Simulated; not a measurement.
GaAlNH₅OCl₂: several calculations on one system

### Relaxation

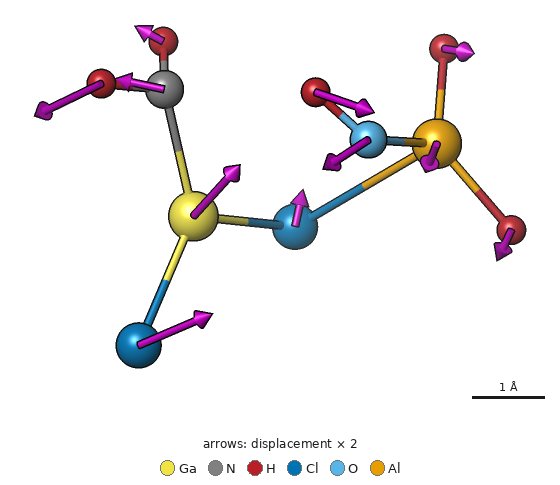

This is a relaxation of GaAlNH5OCl2. The starting structure is drawn; purple arrows show the displacements, 2 times their true length. The two geometries are superimposed by the best rigid fit.

The picture is a ball-and-stick view, seen at a tilt.

The run was meant to prepare an end point of a later path (reaction) calculation, from a guessed geometry; whether the relaxed structure still is that end point isn't judged here.

The calculation used an electronic-structure code, RKS PBE/def2-SVP.

Input
```yaml
crystal:
  periodic: [false, false, false]
  atoms:
    - { symbol: Ga, position_ang: [0.244714, 0.068701, 0.166932] }
    - { symbol: "N", position_ang: [-0.051022, -0.205036, 2.021199] }
    - { symbol: H, position_ang: [-0.897175, -0.760213, 2.208315] }
    - { symbol: H, position_ang: [0.743795, -0.638153, 2.509551] }
    - { symbol: Cl, position_ang: [2.144932, 0.20098, -0.804086] }
    - { symbol: Cl, position_ang: [-1.587768, 0.289099, -1.048558] }
    - { symbol: O, position_ang: [-0.775115, 2.631034, 1.264315] }
    - { symbol: Al, position_ang: [-2.256595, 2.579195, 0.316693] }
    - { symbol: H, position_ang: [-3.574664, 1.959609, 0.985013] }
    - { symbol: H, position_ang: [-2.255165, 3.577004, -0.925131] }
    - { symbol: H, position_ang: [-0.649636, 1.97688, 2.000956] }
basis:
  gaussian: { orbitals: def2-SVP }
hamiltonian:
  xc: pbe
relax:
  f_tol: 0.03
  max_steps: 50
```

Command:
```bash
dft run input.yaml --threads 4 --pin off --max-ram 5120MiB --backend cpu --events-out ev --progress --plain --runs-dir out
```

What happened in the run?

Answer. H4 moves most after the best rigid fit: 0.72 Å. By element the largest moves are H 0.72 Å, Cl 0.63 Å, Ga 0.62 Å, O 0.48 Å, N 0.36 Å, Al 0.34 Å. Some distances before and after: Ga1–O7 2.968 → 1.962 Å, Cl6–Al8 2.749 → 2.347 Å, Ga1–Cl6 2.210 → 2.395 Å, O7–Al8 1.759 → 1.876 Å. New bonds form, among them: Ga1–O7 (2.97 → 1.96 Å). Bond angles that change, for instance: Cl6–Al8–H9 94.9° → 109.4°, Cl6–Al8–H10 97.7° → 107.8°, O7–Al8–H9 118.6° → 108.9°. Among other motions, torsion angles change about O7–Al8 by about 65°. Over 12 accepted moves (14 points after the start) the energy falls by 99.6 kJ/mol. Largest force component: 1.2 eV/Å at the start, 0.011 eV/Å at the end. The line search rejected the trial steps at points 10, 12 of the run, counted from 0. The run took 28 s on 4 threads of Arm Neoverse V2 (shared host), peak memory 0.24 GiB.

### Relaxation

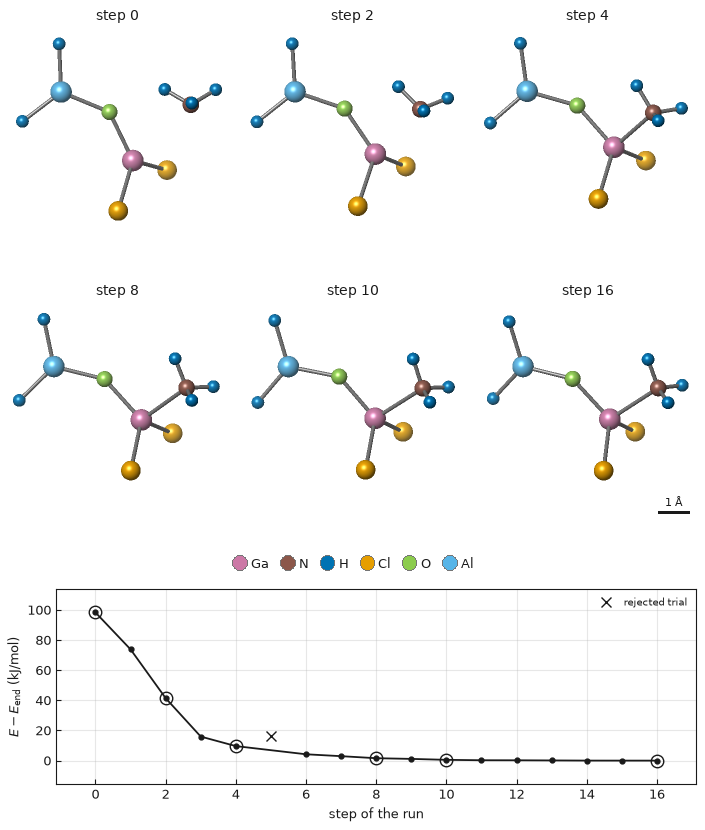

Frames of a relaxation of GaAlNH$_{5}$OCl$_{2}$, marked on the history of the run. Style: ball-and-stick. Shown from a free direction.

The run was meant to prepare an end point of a later path (reaction) calculation, from a guessed geometry; whether the relaxed structure still is that end point isn't judged here.

These are results of an electronic-structure code, RKS PBE/def2-SVP, not measurements. (no spin polarisation; force threshold 0.03 eV/Å; at most 50 steps)

Describe the path.

After 15 accepted moves (16 points after the start) the energy has fallen by 98.3 kJ/mol. The largest force component goes from 0.79 to 0.015 eV/Å. The line search rejected the trial step at point 5 of the run, counted from 0. The largest moves after the best rigid fit, 0.93 Å, are those of H and Cl atoms. By element the largest moves are H 0.93 Å, Cl 0.92 Å, Ga 0.77 Å, O 0.50 Å, N 0.37 Å, Al 0.32 Å. Among the contacts that change: Ga–N 3.107 → 2.091 Å, Cl–Ga 2.149 → 2.187 Å, Al–O 1.733 → 1.718 Å, H–N 1.045 → 1.030 Å. New bonds form, among them: Ga–N (3.11 → 2.09 Å). Among the angles between lasting bonds that change: Ga–O–Al 138.5° → 143.2°, Cl–Ga–Cl 120.4° → 117.0°, Cl–Ga–O 119.8° → 117.5°. Among other motions, torsion angles change about Ga–O by about 30°. From step 0 to 2: the Ga atom moves most (0.39 Å), energy −56.9 kJ/mol. From step 2 to 4: an H atom moves most (0.38 Å), energy −31.8 kJ/mol. From step 4 to 8: an H atom moves most (0.34 Å), energy −8.04 kJ/mol. From step 8 to 10: an H atom moves most (0.27 Å), energy −1.08 kJ/mol. From step 10 to 16: an H atom moves most (0.35 Å), energy −0.52 kJ/mol.

Limits of the set-up: the start holds two separate molecules, 2.2 Å apart at their closest, whose relative position is a soft coordinate and is computed without a dispersion correction.

### Path

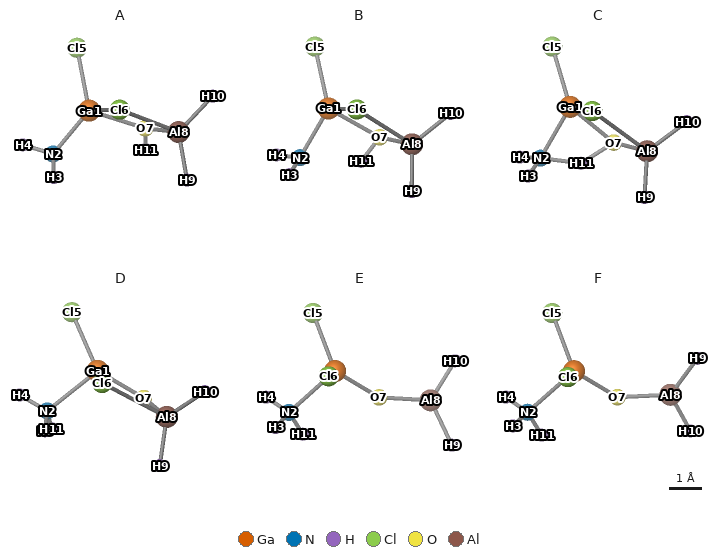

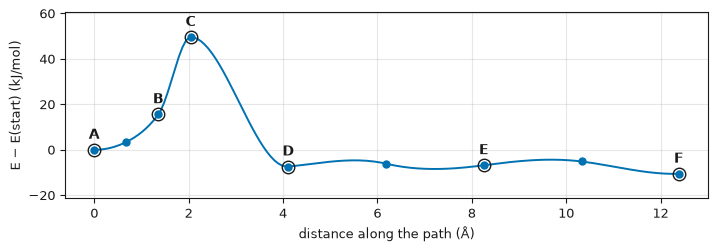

A nudged-elastic-band calculation for GaAlNH$_{5}$OCl$_{2}$. Images are numbered from 0 (start) to 8 (end). Frames A to F are images 0, 2, 3, 4, 6, 8. A ball-and-stick model, seen from a free direction.

The calculation used RKS PBE/def2-SVP. Set-up: 7 movable images; climbing image; force threshold 0.05 eV/Å; iteration limit 60; starting path through a guess of the saddle point.

Q: Read off the barrier and say what moves.

A: The energy climbs by 49.6 kJ/mol to image 3 and then falls by 60.2 kJ/mol, so the end point sits at −10.5 kJ/mol. The path has more than one stage, and so few images may leave a stage unresolved. Breaking: Cl6–Al8 (2.35 → 2.56 at the top → 4.61 Å), O7–H11 (0.98 → 1.25 at the top → 2.75 Å). Forming: N2–H11 (3.10 → 1.33 at the top → 1.03 Å). The band converged in 30 iterations. The largest component of the band force went from 10 to 0.033 eV/Å. The climbing image converged on the top of the path. Its vibrational analysis gives one imaginary mode (1093i cm⁻¹), as a transition state must have.

Cost: 5.4 min on 4 threads of Arm Neoverse V2 (shared host), peak memory 0.23 GiB.
